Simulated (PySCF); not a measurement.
**Single-point calculation, with input and output: C$_{2}$H$_{5}$ClOSi (charge +1)**

System: C$_{2}$H$_{5}$ClOSi, charge +1, multiplicity 2.
Method: HF/cc-pVDZ, UHF (PySCF 2.14.0).

The geometry is that of the parent species in another charge or spin state. The geometry comes from this level: PBE0-D4/def2-TZVP.

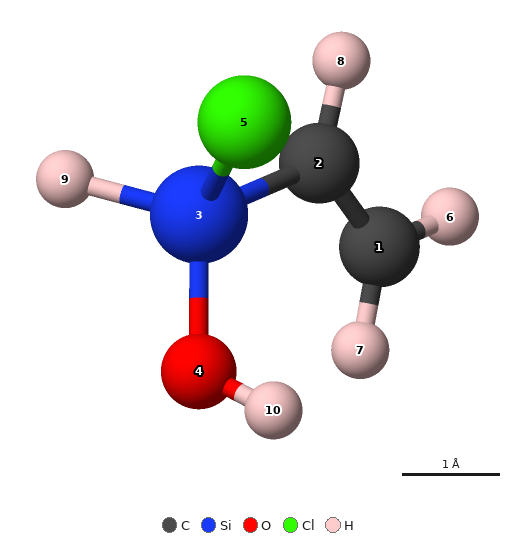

*The structure (ball-and-stick view, seen at a tilt; atoms are numbered from 1 in the order of the input).*

Bond lengths as drawn: Cl–Si 2.06 Å, C–C 1.33 Å, C–H 1.09 Å, C–Si 1.85 Å, H–O 0.96 Å, H–Si 1.48 Å and O–Si 1.64 Å.

## Results in brief

```tsv
quantity	value
outcome	converged
total energy	−901.695473 hartree
basis functions	103
⟨S²⟩	0.754
hardware	1 thread of AMD EPYC (Zen 5), 16 GiB of memory available, shared host
wall time	2.3 s
peak memory	0.21 GiB
```

## Remarks

The record of the run, not the program, notes: dipole of an ion depends on the origin.

## Input (run.py)
```python
from pyscf import gto, scf

system = gto.M(
    atom='start.xyz',
    charge=1,
    spin=1,
    basis='cc-pvdz',
    max_memory=1860,
    verbose=3,
)

calc0 = scf.UHF(system)
calc0.conv_tol = 1e-08
calc0.kernel()

energy = calc0.e_tot
print('E = %.10f Eh' % energy)
```

## File start.xyz
```
10

C     -1.605100     0.303400     0.287900
C     -0.485900    -0.171300     0.828800
Si     1.034800    -0.487500    -0.173100
O      0.922100     0.150900    -1.674300
Cl     2.622600     0.338500     0.851900
H     -2.499800     0.487200     0.875900
H     -1.674800     0.525000    -0.773400
H     -0.467600    -0.382300     1.896400
H      1.330500    -1.921200    -0.361800
H      0.906200     1.106200    -1.755000
```

Launched with:
```bash
OMP_NUM_THREADS=1 python run.py
```

## Output
```
WARN: HOMO -0.293572215136412 >= LUMO -0.293572215136412

converged SCF energy = -901.695472594188  <S^2> = 0.75448407  2S+1 = 2.0044791
E = -901.6954725942 Eh
```
